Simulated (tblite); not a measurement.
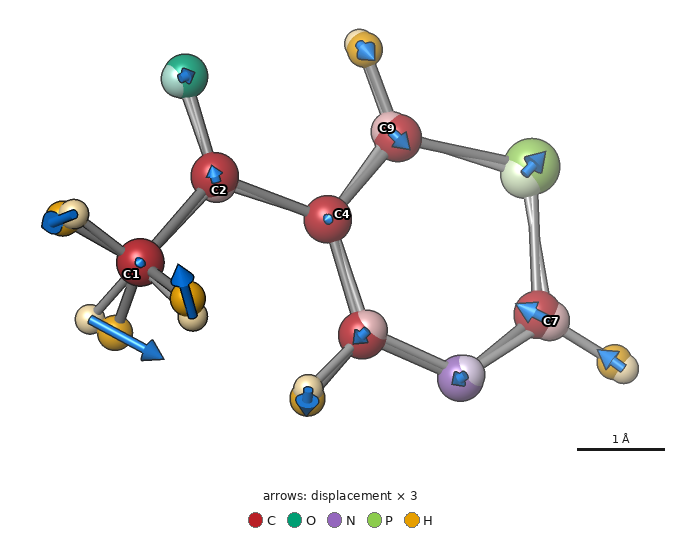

A relaxation of C$_{6}$H$_{6}$NOP. The starting structure is drawn faded, the final one solid; blue arrows show the displacements, magnified 3 times. The two geometries are superimposed by the best rigid fit.

The picture is a ball-and-stick view, seen at a tilt.

Level of theory: tblite 0.8.0, GFN2-xTB geometry optimisation, gas phase. 

Atoms of which element are displaced furthest, and by how much?

Answer. Hydrogen: up to 0.34 Å, against 0.15 Å for carbon.

What did the optimiser do to the structure, and how much energy did it gain?

Answer. An H atom moves most after the best rigid fit: 0.34 Å. Largest moves by element: H 0.34 Å, C 0.15 Å, P 0.13 Å, N 0.08 Å, O 0.07 Å. Near-neighbour distances that change, for instance: C–O 1.270 → 1.209 Å, C–H 1.123 → 1.088 Å, C–C 1.366 → 1.397 Å, C–H 1.059 → 1.086 Å. Bond angles that change, for instance: N–C–P 115.1° → 128.4°, C–P–C 110.7° → 97.5°, C–C–P 114.8° → 125.3°. After 67 geometry steps the energy has fallen by 0.822 eV.

The GFN2-xTB geometry optimisation behind this (15 atoms in its input) needed 0.71 s of wall time on one thread of Arm Neoverse N1, with a peak memory of 0.18 GiB. The host was shared with other jobs.
